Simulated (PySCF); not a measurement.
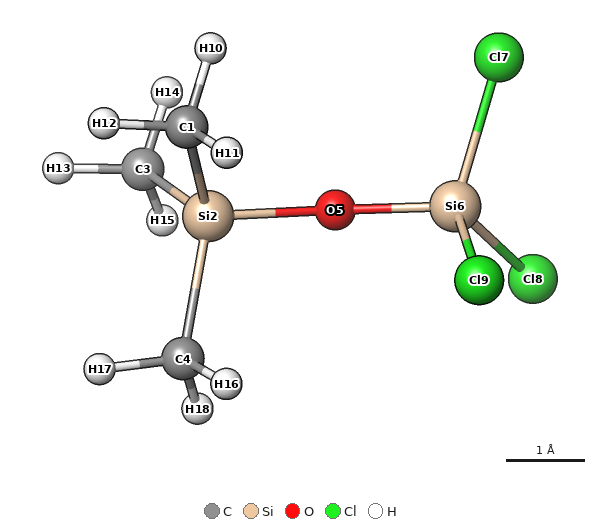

The structure as given in the input (ball-and-stick view, seen at a tilt; atoms are numbered from 1 in the order of the input).

# Geometry relaxation, with input and output: C3H9Cl3OSi2

C3H9Cl3OSi2, computed with PBE0-D3(BJ)/def2-SVP geometry optimisation, gas phase (PySCF 2.14.0).

### The input
```
{"job": {"xc": "PBE0", "basis": "def2-SVP", "d3": "d3bj", "grid": 2, "kind": "geom", "shake": 0.01}, "charge": 0, "multiplicity": 1}
C     -1.269282     1.183520    -0.870926
Si    -0.454784    -0.062143     0.264004
C     -1.425642    -1.694188     0.396300
C      0.069208     0.694858     1.939963
O      0.979383    -0.496034    -0.482707
Si     2.321676    -0.205946    -1.286236
Cl     1.951470    -0.432405    -3.241110
Cl     3.685641    -1.549675    -0.658380
Cl     2.968539     1.663560    -0.900001
H     -1.447042     0.798400    -1.860367
H     -0.690052     2.100471    -0.972505
H     -2.251676     1.515669    -0.484277
H     -2.404231    -1.523721     0.854115
H     -1.586563    -2.134946    -0.564763
H     -0.873449    -2.428915     1.008732
H      0.686996     1.566947     1.822229
H     -0.835111     1.032594     2.495593
H      0.556146    -0.022404     2.566252
```

The first line tells a small driver script what to run in PySCF; the rest is the geometry in Å.

Launch command:
```bash
OMP_NUM_THREADS=1 python <driver script> task.json out
```

### Output
```
step   0  E = -2153.17535717  max force = 0.040053
step   1  E = -2153.18245660  max force = 0.007974
step   2  E = -2153.18323138  max force = 0.002960
step   3  E = -2153.18342083  max force = 0.003123
step   4  E = -2153.18354845  max force = 0.002488
step   5  E = -2153.18363604  max force = 0.001708
step   6  E = -2153.18369806  max force = 0.000859
step   7  E = -2153.18373190  max force = 0.000855
step   8  E = -2153.18375565  max force = 0.000865
step   9  E = -2153.18378583  max force = 0.001044
step  10  E = -2153.18381051  max force = 0.000763
step  11  E = -2153.18382970  max force = 0.000554
step  12  E = -2153.18384276  max force = 0.000577
step  13  E = -2153.18384753  max force = 0.000328
optimisation converged
```

### Trajectory as extended XYZ (Å, eV, eV/Å), 6 of the 14 frames kept, from step=0 to step=13
```
18
Properties=species:S:1:pos:R:3:forces:R:3 step=0 energy=-58590.88581
C    -1.2693    1.1835   -0.8709   -0.5915   0.3186   0.9754
Si   -0.4548   -0.0621    0.2640    0.0257  -0.1422   0.4661
C    -1.4256   -1.6942    0.3963    0.5884   0.9484   1.0866
C     0.0692    0.6949    1.9400   -2.0596  -0.0689  -0.7311
O     0.9794   -0.4960   -0.4827   -0.2707  -0.2557   0.1836
Si    2.3217   -0.2059   -1.2862   -0.1637  -0.2387   0.4445
Cl    1.9515   -0.4324   -3.2411   -0.0031  -0.0342  -0.9714
Cl    3.6856   -1.5497   -0.6584    0.5748  -0.3403   0.0622
Cl    2.9685    1.6636   -0.9000    0.2968   0.6804   0.0449
H    -1.4470    0.7984   -1.8604   -0.0330  -0.4624  -0.7794
H    -0.6901    2.1005   -0.9725    0.4464   0.2458  -0.0024
H    -2.2517    1.5157   -0.4843    0.0669  -0.1585   0.0382
H    -2.4042   -1.5237    0.8541   -0.2357  -0.0136   0.1700
H    -1.5866   -2.1349   -0.5648   -0.1094  -0.3498  -1.1018
H    -0.8734   -2.4289    1.0087   -0.0494   0.1468  -0.0067
H     0.6870    1.5670    1.8222    0.6499   0.6203  -0.2593
H    -0.8351    1.0326    2.4956    0.2260  -0.1180  -0.1681
H     0.5562   -0.0224    2.5663    0.6412  -0.7777   0.5487
18
Properties=species:S:1:pos:R:3:forces:R:3 step=3 energy=-58591.10524
C    -1.1596    1.2139   -0.8688   -0.0380   0.0047   0.0137
Si   -0.4443   -0.0905    0.2621   -0.0065   0.0705  -0.0182
C    -1.5444   -1.5889    0.4038    0.0000  -0.0084   0.0103
C     0.0053    0.6164    1.9304   -0.0511   0.0157   0.0197
O     0.9921   -0.6317   -0.4519    0.0557  -0.1606   0.0265
Si    2.3347   -0.2675   -1.2548   -0.0254   0.0548  -0.0224
Cl    2.0314   -0.4459   -3.2681    0.0066   0.0021  -0.0044
Cl    3.8481   -1.5139   -0.6986    0.0105  -0.0018  -0.0007
Cl    2.8878    1.6669   -0.8569    0.0169   0.0271   0.0011
H    -1.3209    0.8113   -1.8809   -0.0017  -0.0082  -0.0016
H    -0.4771    2.0743   -0.9509    0.0016  -0.0003   0.0040
H    -2.1271    1.5803   -0.4893    0.0155   0.0084  -0.0160
H    -2.5103   -1.3208    0.8604   -0.0040  -0.0114   0.0015
H    -1.7437   -2.0297   -0.5849    0.0006   0.0142  -0.0069
H    -1.0724   -2.3613    1.0307   -0.0066   0.0052   0.0008
H     0.7017    1.4623    1.8227    0.0014  -0.0005  -0.0181
H    -0.8945    0.9787    2.4542    0.0302  -0.0008   0.0075
H     0.4876   -0.1426    2.5654   -0.0056  -0.0109   0.0032
18
Properties=species:S:1:pos:R:3:forces:R:3 step=5 energy=-58591.11109
C    -1.1206    1.1816   -0.8952    0.0015  -0.0165   0.0458
Si   -0.4449   -0.1162    0.2701    0.0477   0.0411  -0.0773
C    -1.5723   -1.5937    0.4087   -0.0239   0.0339   0.0648
C     0.0181    0.6088    1.9272   -0.0736  -0.0292   0.0111
O     0.9960   -0.6970   -0.4204    0.0273  -0.0586   0.0274
Si    2.3096   -0.2360   -1.2293   -0.0763  -0.0040   0.0625
Cl    1.9967   -0.3823   -3.2397   -0.0096   0.0065  -0.0878
Cl    3.8948   -1.4065   -0.7192    0.0404  -0.0290   0.0121
Cl    2.7646    1.7148   -0.7893    0.0301   0.0567  -0.0009
H    -1.2792    0.7585   -1.8991   -0.0020   0.0012  -0.0105
H    -0.4102    2.0181   -0.9854   -0.0122   0.0131  -0.0135
H    -2.0809    1.5859   -0.5377    0.0050  -0.0012  -0.0037
H    -2.5378   -1.3023    0.8530    0.0014  -0.0155  -0.0120
H    -1.7689   -2.0292   -0.5824    0.0008  -0.0097  -0.0129
H    -1.1273   -2.3730    1.0460    0.0082  -0.0063  -0.0115
H     0.7443    1.4250    1.7951    0.0122   0.0108   0.0028
H    -0.8633    1.0126    2.4506    0.0136   0.0028  -0.0056
H     0.4757   -0.1575    2.5716    0.0093   0.0037   0.0092
18
Properties=species:S:1:pos:R:3:forces:R:3 step=8 energy=-58591.11435
C    -1.1043    1.1579   -0.9136    0.0051   0.0090  -0.0185
Si   -0.4318   -0.1225    0.2702   -0.0238  -0.0226  -0.0027
C    -1.5604   -1.5989    0.4218    0.0030  -0.0086  -0.0250
C    -0.0045    0.6200    1.9289    0.0337   0.0094  -0.0042
O     1.0153   -0.7218   -0.3964    0.0092   0.0316   0.0445
Si    2.3068   -0.2227   -1.2201    0.0235   0.0018  -0.0442
Cl    1.9432   -0.2879   -3.2327    0.0035  -0.0002   0.0291
Cl    3.9068   -1.4112   -0.7923   -0.0198   0.0106  -0.0065
Cl    2.7809    1.7156   -0.7303   -0.0111  -0.0248   0.0009
H    -1.2570    0.7233   -1.9141    0.0004   0.0002   0.0034
H    -0.4071    2.0044   -1.0152    0.0010  -0.0041   0.0054
H    -2.0700    1.5554   -0.5635   -0.0043  -0.0037   0.0029
H    -2.5318   -1.3118    0.8542    0.0014   0.0033   0.0064
H    -1.7465   -2.0480   -0.5662    0.0001   0.0013   0.0058
H    -1.1129   -2.3706    1.0667    0.0011   0.0019   0.0041
H     0.7272    1.4340    1.8070   -0.0062  -0.0036   0.0018
H    -0.8967    1.0333    2.4246   -0.0099  -0.0012  -0.0016
H     0.4374   -0.1370    2.5954   -0.0069  -0.0003  -0.0015
18
Properties=species:S:1:pos:R:3:forces:R:3 step=10 energy=-58591.11584
C    -1.0900    1.1368   -0.9310   -0.0239   0.0046  -0.0042
Si   -0.4205   -0.1236    0.2756   -0.0262  -0.0255   0.0040
C    -1.5317   -1.6133    0.4269    0.0133  -0.0170  -0.0179
C    -0.0412    0.6420    1.9351   -0.0047   0.0143   0.0050
O     1.0447   -0.7154   -0.3550    0.0277   0.0325   0.0241
Si    2.3107   -0.2095   -1.2147   -0.0077  -0.0068  -0.0392
Cl    1.8717   -0.2224   -3.2139    0.0108  -0.0063   0.0239
Cl    3.9082   -1.4265   -0.8717   -0.0018   0.0031  -0.0056
Cl    2.8173    1.7118   -0.6989    0.0000  -0.0052   0.0055
H    -1.2185    0.6955   -1.9316    0.0035  -0.0024   0.0011
H    -0.4112    1.9988   -1.0249    0.0078  -0.0041   0.0078
H    -2.0701    1.5128   -0.5961    0.0053   0.0050  -0.0093
H    -2.5116   -1.3386    0.8477   -0.0010   0.0033   0.0052
H    -1.6997   -2.0779   -0.5571   -0.0018   0.0092   0.0004
H    -1.0760   -2.3701    1.0841   -0.0079   0.0032   0.0050
H     0.6841    1.4638    1.8307   -0.0007  -0.0026  -0.0128
H    -0.9563    1.0498    2.3937    0.0101  -0.0008   0.0083
H     0.3844   -0.1025    2.6256   -0.0030  -0.0044  -0.0013
18
Properties=species:S:1:pos:R:3:forces:R:3 step=13 energy=-58591.11685
C    -1.0843    1.1256   -0.9381    0.0018  -0.0038   0.0073
Si   -0.4213   -0.1227    0.2859    0.0015   0.0030  -0.0043
C    -1.5118   -1.6288    0.4201   -0.0010   0.0048   0.0092
C    -0.0745    0.6586    1.9455   -0.0146  -0.0093   0.0017
O     1.0684   -0.6875   -0.3117    0.0072   0.0020  -0.0040
Si    2.3153   -0.1998   -1.2084   -0.0120  -0.0093   0.0168
Cl    1.8351   -0.2364   -3.1961   -0.0038   0.0025  -0.0142
Cl    3.9139   -1.4214   -0.8904    0.0069  -0.0033   0.0037
Cl    2.8397    1.7232   -0.7212    0.0042   0.0094  -0.0003
H    -1.1793    0.6826   -1.9416   -0.0002  -0.0003  -0.0017
H    -0.4116    1.9945   -1.0127   -0.0007   0.0010  -0.0041
H    -2.0767    1.4912   -0.6303    0.0002   0.0012  -0.0009
H    -2.5002   -1.3651    0.8288   -0.0004  -0.0008  -0.0035
H    -1.6618   -2.0924   -0.5669   -0.0003  -0.0014  -0.0024
H    -1.0577   -2.3801    1.0845    0.0006  -0.0020  -0.0030
H     0.6464    1.4838    1.8379    0.0032   0.0015  -0.0005
H    -0.9954    1.0638    2.3940    0.0030   0.0029   0.0003
H     0.3503   -0.0775    2.6453    0.0046   0.0020  -0.0001
```

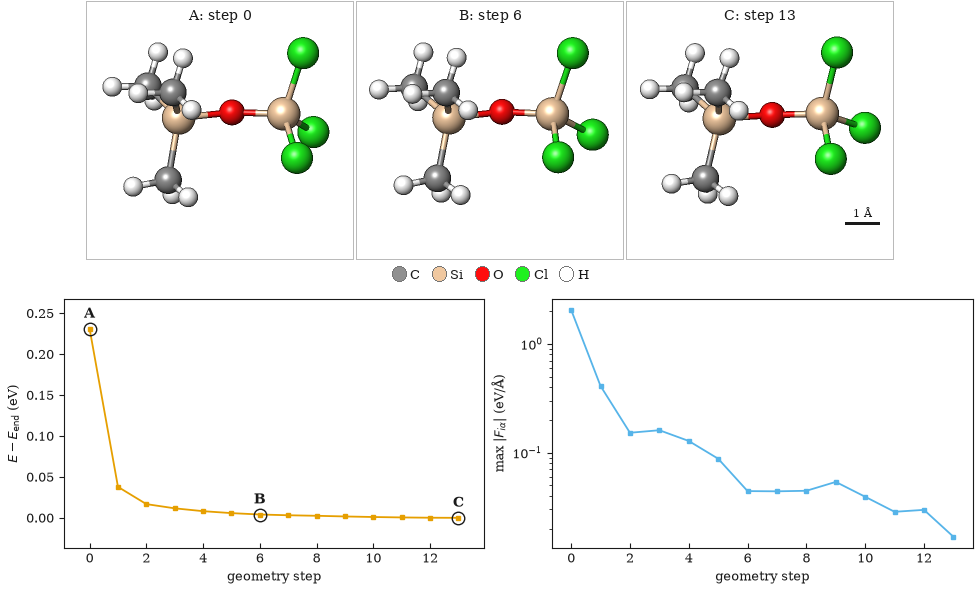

Frames of the relaxation (ball-and-stick view, seen on its broad side) above the curves, on which the letters mark them (steps are counted from 0).

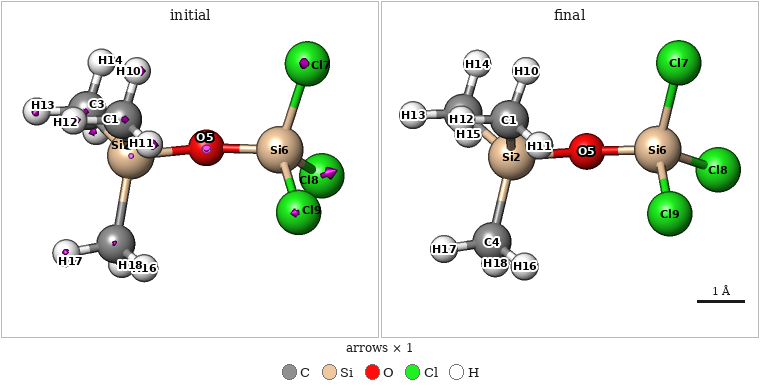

Before (left) and after (right) the relaxation, at one scale (ball-and-stick view, seen on its broad side). The pink arrows give the displacements, at true length. The atom that moves furthest after the best rigid fit is Cl8 (0.44 Å). By element the largest moves are Cl 0.44 Å, H 0.26 Å, O 0.25 Å, C 0.17 Å, Si 0.08 Å. Among the contacts that change: Si2–C4 1.912 → 1.867 Å, Si6–Cl7 2.002 → 2.045 Å, Si2–C3 1.904 → 1.864 Å, Si6–Cl9 2.016 → 2.052 Å. Among the angles that change: Si2–O5–Si6 154.3° → 140.6°, H11–C1–H12 104.6° → 107.9°, O5–Si6–Cl8 107.0° → 109.8°. Over 13 geometry steps the energy falls by 0.231 eV. The largest force component goes from 2.1 to 0.017 eV/Å. (Atoms are counted from 1 in the order of the input.)

### Key numbers

```csv
quantity,value
outcome,converged
total energy,−2153.183848 hartree
dipole moment,2.60 D
point group,C1
hardware,"1 CPU thread, shared host"
wall time,6.1 min
peak memory,1.2 GiB
```

Hardware: one thread of AMD EPYC 7R43. The machine was shared with other jobs.
